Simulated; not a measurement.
## KRbLi2S2 (built on the sites of a database entry of KLiS): phonon inputs changed

Which inputs matter for the phonons of KRbLi2S2 (built on the sites of a database entry of KLiS), and which break the run?

Method: DFT LDA, scalar-relativistic, plane waves, PAW.

The structure was built from a prototype and need not be the compound's stable phase.

### 1. Starting point

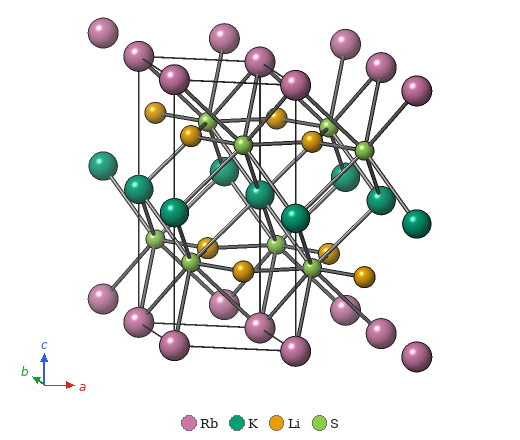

Start, viewed slightly off an axis; rubidium pink, potassium teal, lithium orange, sulfur green. 2×2×1 cells are drawn. Bonds to atoms that aren't drawn are left out. Some periodic images of atoms are drawn too.

### 2. Modes at Γ

The cell comes from relaxations at this level that are not shown. The zone centre comes first: it holds the modes that light can see, as far as symmetry allows. The response to a homogeneous field gives the Born charges and the dielectric tensor.

File input.yaml:

```yaml
crystal:
  lattice:
    - [4.1239751096, 0.0, 0.0]
    - [-2.0619875548, 3.5714672095, 0.0]
    - [0.0, 0.0, 8.9779735595]
  atoms:
    - { symbol: Rb, position: [0.0, 0.0, 0.0] }
    - { symbol: K, position: [0.0, 0.0, 0.5] }
    - { symbol: Li, position: [0.6666666667, 0.3333333333, 0.2636111702] }
    - { symbol: Li, position: [0.3333333333, 0.6666666667, 0.7363888298] }
    - { symbol: S, position: [0.3333333333, 0.6666666667, 0.2612785185] }
    - { symbol: S, position: [0.6666666667, 0.3333333333, 0.7387214815] }
kpoints:
  mp_grid: { grid: [6, 6, 2] }
hamiltonian:
  xc: lda
scf:
  occupations: { method: fixed }
output:
  eigenvalues: true
phonons:
  method: dfpt
  dielectric: true
  rigid_motions: translations
```

Started as:

```bash
dft run input.yaml --threads 8 --pin off --max-ram 14336MiB --backend cpu --events-out ev --progress --plain --runs-dir out
```

Numbers of over 12 decimals in the logs are rounded to 6 here.

Log:

```text
Engine: dft, x86_64-unknown-linux-gnu
Pseudopotentials: kind: paw
Pseudopotential: Rb, paw, valence charge 9, recommended cutoff 420 eV (normal), Rb.paw
Pseudopotential: K, paw, valence charge 9, recommended cutoff 420 eV (normal), K.paw
Pseudopotential: Li, paw, valence charge 3, recommended cutoff 420 eV (normal), Li.paw
Pseudopotential: S, paw, valence charge 6, recommended cutoff 420 eV (normal), S.paw
Functional definition: SPW92
  exchange = slater_x
  correlation = pw_c
Crystal: 6 atoms, lattice volume = 132.233 Å³
Basis set: ecut = 420 eV, 2551 PW (Γ), exchange–correlation on 60×60×128 points (8 copies of the dense FFT grid, shifted against one another)
Bands: 24, of which v1, the nominal top of the filled ones, is band 18 counted from 1 (17 counted from 0)
Symmetry: 12 space group operations
k-points: 26 of 72 (irreducible under 2 space group operations, time reversal used)
Non-local potential: Rb, projectors of the file, l = 0: 3, l = 1: 2, l = 2: 2
Non-local potential: K, projectors of the file, l = 0: 3, l = 1: 2, l = 2: 2
Non-local potential: Li, projectors of the file, l = 0: 3, l = 1: 2, l = 2: 1
Non-local potential: S, projectors of the file, l = 0: 2, l = 1: 2, l = 2: 2
PAW form: soft (Blöchl's): semilocal exchange-correlation on the pseudo side does not see the compensation charge
PAW frozen core: Rb, regenerated for the run's functional, and the local potential with it (the file was generated under x = pbe(κ = 0.804, μ = 0.219515), c = pbe(β = 0.066725))
PAW frozen core: K, regenerated for the run's functional, and the local potential with it (the file was generated under x = pbe(κ = 0.804, μ = 0.219515), c = pbe(β = 0.066725))
PAW frozen core: S, regenerated for the run's functional, and the local potential with it (the file was generated under x = pbe(κ = 0.804, μ = 0.219515), c = pbe(β = 0.066725))
PAW one-centre angular grid: Rb, 110 points (default); XC on 64 Gauss nodes
PAW one-centre angular grid: K, 110 points (default); XC on 64 Gauss nodes
PAW one-centre angular grid: Li, 110 points (default); XC on 64 Gauss nodes
PAW one-centre angular grid: S, 110 points (default); XC on 64 Gauss nodes
Initial density: superposition of atomic densities (neutral atoms: chi_scale 0, normalization atom), corrected by the library's trained network
Initial wavefunctions: pseudopotential atomic-orbital guess
Functional: x = slater, c = lda
SCF iter   1: F=—  HF=-6816.833752 eV  |F-HF|=—  |Δ(HF+E_count)|=         —  Δρ=5.86e-3  dr2=4.17e-2  ethr=1.77e-3  ⟨swp⟩=4.9  Hψ=2473  notcnv=0  defer=103
preconditioner: auto → Resta (q_TF=auto, 2.196 Å⁻¹)  ε∞=3.1  [insulator: Δε(μ)=2.525 eV  Ē_g=11.885 eV  n_scr=24 (ndim 8)  ℏωp=17.1 eV  f_vac=0.004  ε∞_Penn≈3.1]
SCF iter   2: F=—  HF=-6816.817344 eV  |F-HF|=—  |Δ(HF+E_count)|=   1.64e-2  Δρ=2.96e-3  dr2=8.29e-3  ethr=1.16e-4  ⟨swp⟩=2.0  Hψ=1330  notcnv=0  defer=104
SCF iter   3: F=—  HF=-6816.813877 eV  |F-HF|=—  |Δ(HF+E_count)|=   3.47e-3  Δρ=5.20e-4  dr2=4.34e-4  ethr=2.30e-5  ⟨swp⟩=2.0  Hψ=1100  notcnv=0  defer=104
SCF iter   4: F=—  HF=-6816.813827 eV  |F-HF|=—  |Δ(HF+E_count)|=   4.94e-5  Δρ=1.21e-4  dr2=1.84e-5  ethr=1.20e-6  ⟨swp⟩=2.0  Hψ=730  notcnv=0  defer=99
SCF iter   5: F=—  HF=-6816.813827 eV  |F-HF|=—  |Δ(HF+E_count)|=   4.06e-8  Δρ=2.48e-5  dr2=7.50e-7  ethr=5.12e-8  ⟨swp⟩=2.3  Hψ=873  notcnv=0  defer=72
SCF iter   6: F=—  HF=-6816.813830 eV  |F-HF|=—  |Δ(HF+E_count)|=   3.01e-6  Δρ=5.12e-6  dr2=7.26e-8  ethr=2.08e-9  ⟨swp⟩=2.0  Hψ=737  notcnv=0  defer=48
SCF iter   7: F=—  HF=-6816.813830 eV  |F-HF|=—  |Δ(HF+E_count)|=   4.89e-9  Δρ=1.39e-6  dr2=4.80e-9  ethr=2.02e-10  ⟨swp⟩=2.0  Hψ=736  notcnv=0  defer=48
SCF iter   8: F=—  HF=-6816.813830 eV  |F-HF|=—  |Δ(HF+E_count)|=  7.65e-10  Δρ=3.86e-7  dr2=3.78e-10  ethr=1.33e-11  ⟨swp⟩=2.0  Hψ=913  notcnv=0  defer=48
SCF iter   9: F=-6816.813830 eV  HF=-6816.813830 eV  |F-HF|=4.55e-12  |Δ(HF+E_count)|=  4.09e-11  Δρ=8.37e-8  dr2=1.88e-11  ethr=1.00e-12  ⟨swp⟩=13.0  Hψ=4441  notcnv=0
SCF 1 converged in 9 iterations: F = -6816.813830 eV  dr2 = 1.88e-11
  greatest PAW one-centre occupation: 1.000 electrons in one spin orbital (limit 2), on the Li atom at site 3 (counted from 0), in its partial waves of l = 0
DFPT response loops at Γ: preconditioner auto → Resta (q_TF=auto, 2.196 Å⁻¹)  ε∞=4.8 (no band partly filled); β = 1.00, the filter's whole step (`scf.mixing.beta` (0.50) is not read by the response loops at its default; to damp them type it under 1.00, their step now; it binds the ground state too); Broyden in place of MSR1
── the response to a field inside a basis, on 8×8×4 k-points: an SCF that follows is theirs, and a resumed run solves both again ──
Bands: 19, of which v1, the nominal top of the filled ones, is band 18 counted from 1 (17 counted from 0)
k-points: 72 of 256 (irreducible under 4 space group operations)
Initial density: handed on by an earlier stage of this run
Initial wavefunctions: pseudopotential atomic-orbital guess (no wavefunctions were taken with the density)
Eigensolver: Dense (72 Hₖ)
SCF iter   1: F=—  HF=-6816.809762 eV  |F-HF|=—  |Δ(HF+E_count)|=         —  Δρ=8.77e-5  dr2=2.78e-6  ethr=1.00e-1
preconditioner: auto → Resta (q_TF=auto, 2.196 Å⁻¹)  ε∞=3.7  [insulator: Δε(μ)=2.879 eV  Ē_g=10.347 eV  n_scr=24 (ndim 8)  ℏωp=17.1 eV  f_vac=0.002  ε∞_Penn≈3.7]
SCF iter   2: F=—  HF=-6816.809763 eV  |F-HF|=—  |Δ(HF+E_count)|=   6.97e-7  Δρ=4.69e-5  dr2=7.42e-7  ethr=7.71e-9
SCF iter   3: F=-6816.809763 eV  HF=-6816.809763 eV  |F-HF|=5.98e-9  |Δ(HF+E_count)|=   3.39e-7  Δρ=3.08e-6  dr2=2.28e-8  ethr=2.06e-9
SCF 1 converged in 3 iterations: F = -6816.809763 eV  dr2 = 2.28e-8
DFPT response loops at Γ: preconditioner auto → Resta (q_TF=auto, 2.196 Å⁻¹)  ε∞=4.6 (no band partly filled); β = 1.00, the filter's whole step (`scf.mixing.beta` (0.50) is not read by the response loops at its default; to damp them type it under 1.00, their step now; it binds the ground state too); Broyden in place of MSR1
WARN: field response: ε∞ stands inside a basis, on 8×8×4 points; the force constants stand on the 6×6×2 k-mesh, whose period is 10.17 times the interband length at k = (0.0000, 0.0000, 0.0000), direct gap 2.621 eV, under 14: take them and everything formed from them as unconverged, and compare with a denser kpoints.mp_grid
SCF converged after 9 iterations
Free energy (F): -6816.813830 eV
Harris-Foulkes:  -6816.813830 eV  (|F-HF|=4.55e-12)
Internal energy: -6816.813830 eV  (E = F + TS)
E sigma→0 (E₀):  -6816.813830 eV
Fermi energy:    3.640627 eV
--- Per-component energies (eV) ---
  E_band       = -334.548675
  E_kinetic    = 709.771362
  E_local      = -1504.573459  (includes V_loc(G=0)·N_el)
  E_nonlocal   = 185.761740
  E_hartree    = 443.155653
  E_xc         = -479.073489
  E_vxc        = -507.377476  (∫ρ·V_xc dr)
  E_paw        = -4441.112531  (= ΣΔE_a)
  E_vpaw       = -104.442178  (= ΣTr[D̂ρ^β])
  E_aug_tail   = 0.000028  (compensation charges beyond the density's cutoff)
  E_ewald      = -1731.578288
  E_core_change = 0.835154  (= ΣΔE_core)
  E_smearing   = -0.000000  (= −TS)
  E_closure    = 0.000000  (closes the sum)
  Σ components = -6816.813830   (vs F -6816.813830, Δ=0.00e0)
--- Band table (eV; the first three rows and the last of 26) ---
  k-point 0: bands = [... 14 lower, 3.4114, 3.4114, 3.6406, 3.6406, 6.2621, 8.6294, 9.2777, 9.3244, ... 2 higher]
  k-point 1: bands = [... 14 lower, 3.5055, 3.5055, 3.5383, 3.5383, 7.4579, 8.0078, 8.9977, 9.2591, ... 2 higher]
  k-point 2: bands = [... 14 lower, 3.0525, 3.2499, 3.2735, 3.4380, 6.8769, 8.5556, 8.9472, 9.2152, ... 2 higher]
  k-point 25: bands = [... 14 lower, 2.7038, 2.7283, 3.0421, 3.1976, 7.4621, 7.7574, 9.1767, 9.3291, ... 2 higher]
--- Phonons (Γ-DFPT): 8 representative perturbations + reference, on 26 of 72 k-points (Σ response iterations 24) ---
  k mesh reduced under 2 symmetry operations, with k and −k counted as one. Each operation leaves every solved perturbation unchanged. A smaller set is not considered because the run solves the response to a homogeneous field
  ASR residual: 2.679e-4 → 0.000e0 eV/Å²; symmetrization residual: 1.132e-6 eV/Å²
  ASR residual per site (eV/Å²): 2.68e-4 2.52e-5 4.53e-6 4.53e-6 1.55e-5 1.55e-5
  Γ frequencies (cm⁻¹): 0.00 0.00 0.00 80.59 80.59 111.42 111.42 128.06 141.00 141.00 151.82 164.63 288.30 308.36 400.21 400.21 400.41 400.41
  ε∞ (high-frequency dielectric tensor):
        3.674060    -0.000000     0.000000
       -0.000000     3.674060     0.000000
        0.000000     0.000000     3.942674
  ε⁰ (static dielectric tensor: ions relaxed, cell fixed):
        7.045894     0.000000    -0.000000
        0.000000     7.045894    -0.000000
       -0.000000    -0.000000     9.644807
  ε⁰ − ε∞ (ionic part):
        3.371833     0.000000    -0.000000
        0.000000     3.371833    -0.000000
       -0.000000    -0.000000     5.702134
  softest optical mode at Γ: 80.59 cm⁻¹; the repairs (sum rule, projections) moved no ω² at Γ by more than (1.28 cm⁻¹)²
  Born effective charges Z* (e; rows j = field, columns β = displacement):
    site 0:
         1.01369   -0.00000   -0.00000
         0.00000    1.01369    0.00000
         0.00000    0.00000    1.38622
    site 1:
         0.98668   -0.00000    0.00000
        -0.00000    0.98668    0.00000
         0.00000    0.00000    1.24145
    site 2:
         1.03569   -0.00000    0.00000
        -0.00000    1.03569    0.00000
         0.00000    0.00000    0.61404
    site 3:
         1.03569   -0.00000    0.00000
        -0.00000    1.03569    0.00000
         0.00000    0.00000    0.61404
    site 4:
        -2.03587    0.00000   -0.00000
         0.00000   -2.03587   -0.00000
        -0.00000   -0.00000   -1.92788
    site 5:
        -2.03587    0.00000   -0.00000
         0.00000   -2.03587   -0.00000
        -0.00000   -0.00000   -1.92788
  Z* charge neutrality: 1.792e-3 e pre-enforcement
  solved inside a basis spanned on kpoints, on 8×8×4 k-points, its susceptibility summed on 10×10×4: ε∞ is read to err by 1.2e-2, Z* by 1.0e-2 e (field_mesh: kpoints solves on kpoints); Z* is corrected for what the basis lacks
  optical modes at Γ without the LO–TO term, one row a degenerate level:
      ω (cm⁻¹)  modes    IR ((D/Å)²/amu)
         80.59      2             0.2457
        111.42      2             0.0000
        128.06      1             2.9097
        141.00      2             4.7155
        151.82      1             0.0000
        164.63      1             3.9973
        288.30      1             2.3772
        308.36      1             0.0000
        400.21      2             0.0000
        400.41      2            22.9363
  optical modes at Γ + LO–TO along q̂ = [1.0000, 0.0000, 0.0000]:
      ω (cm⁻¹)  modes    IR ((D/Å)²/amu)
         80.59      1             0.1229
         82.16      1             0.0272
        111.42      2             0.0000
[...]
optical modes at Γ + LO–TO along q̂ = [0.0000, 1.0000, 0.0000]:
      ω (cm⁻¹)  modes    IR ((D/Å)²/amu)
[...]
400.41      1            11.4682
        462.24      1            12.6634
  optical modes at Γ + LO–TO along q̂ = [0.0000, 0.0000, 1.0000]:
      ω (cm⁻¹)  modes    IR ((D/Å)²/amu)
         80.59      2             0.2457
        111.42      2             0.0000
        141.00      2             4.7155
        141.00      1             0.1884
        151.82      1             0.0000
        214.67      1             3.7040
        308.36      1             0.0000
        314.06      1             5.3918
        400.21      2             0.0000
        400.41      2            22.9363
```

It took 14 s on 8 threads of Intel Xeon Platinum 8559C (Emerald Rapids), shared host; peak memory 1 GiB; 92 s of CPU time.

Reading the cycles: dr2 is the Hartree energy of the density residual (eV), the measure of convergence; HF is the Harris–Foulkes estimate of the energy, which meets the free energy F at convergence.

A gap read on the k-mesh alone can miss the band edges.

Numbers from this step:

```
gap on the k-mesh                                       : 2.621 eV
volume per atom                                         : 22.04 Å³
sum-rule residual before enforcement                    : 2.68e-4 eV/Å²
miss of the charge sum rule                             : 0.001792 e
estimated error of the dielectric tensor                : 0.01243
estimated error of the Born charges                     : 0.009995 e
point group                                             : -3m
highest optical mode at the zone centre (no LO-TO term) : 400.4 cm⁻¹
lowest optical zone-centre mode                         : 80.59 cm⁻¹
mean high-frequency dielectric constant                 : 3.764
largest Born charge (third of the trace)                : -2.000 e
mean static dielectric constant                         : 7.912
top of the zone-centre spectrum with the field          : 462.2 cm⁻¹
```

Without the LO-TO term. Patterns of degenerate modes are one choice out of their space. The modes at Γ (shares of kinetic energy by element, %):

```csv
mode,frequency (cm⁻¹),symmetry,Rb %,K %,Li %,S %
1,0.0,acoustic,42,19,7,32
2,0.0,acoustic,42,19,7,32
3,0.0,acoustic,42,19,7,32
4,80.6,Eu,54,33,2,11
5,80.6,Eu,54,33,2,11
6,111.4,Eg,0,0,16,84
7,111.4,Eg,0,0,16,84
8,128.1,A2u,53,6,0,41
9,141.0,Eu,4,47,6,42
10,141.0,Eu,4,47,6,42
11,151.8,A1g,0,0,19,81
12,164.6,A2u,3,71,1,26
13,288.3,A2u,2,4,92,2
14,308.4,A1g,0,0,81,19
15,400.2,Eg,0,0,84,16
16,400.2,Eg,0,0,84,16
17,400.4,Eu,0,0,84,15
18,400.4,Eu,0,0,84,15
```

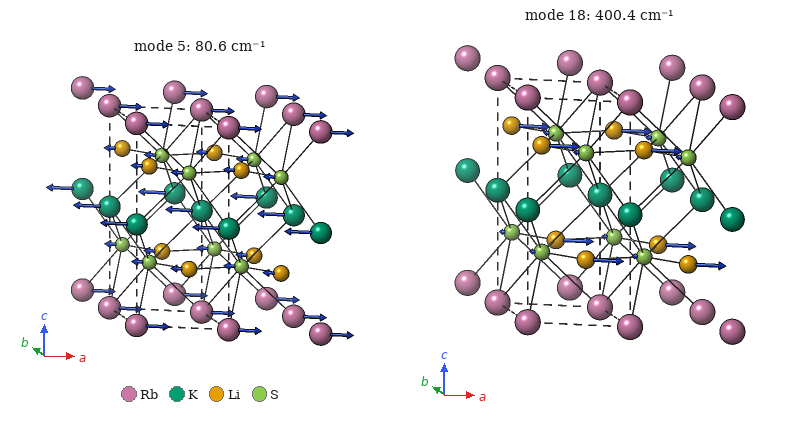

Displacement patterns of modes 5 and 18 at Γ; arrows are exaggerated. Bonds to atoms that aren't drawn are left out. 2×2×1 cells are drawn. Some periodic images of atoms are drawn too.

Before it was imposed, the acoustic sum rule was missed by 2.7e-4 eV/Å² and the charge sum rule by 0.0018 e. Small misses are needed for a sound result but don't prove that mesh and cutoff are converged. The lowest optical mode is real, 80.6 cm⁻¹.

The log warns of the k mesh: “the force constants stand on the 6×6×2 k-mesh, whose period is 10.17 times the interband length at k = (0.0000, 0.0000, 0.0000), direct gap 2.621 eV, under 14: take them and everything formed from them as unconverged”.

[end of part 1 of 3]

[Logs are printed without paths, hosts, clocks, repeated set-up lines and the standing remarks that a program may print on its own settings, such as how far it seeks lower states.]

[Hosts, paths, dates, database ids (printed as entryN), source tags and the programs' standing remarks are cut or masked in the printed files.]
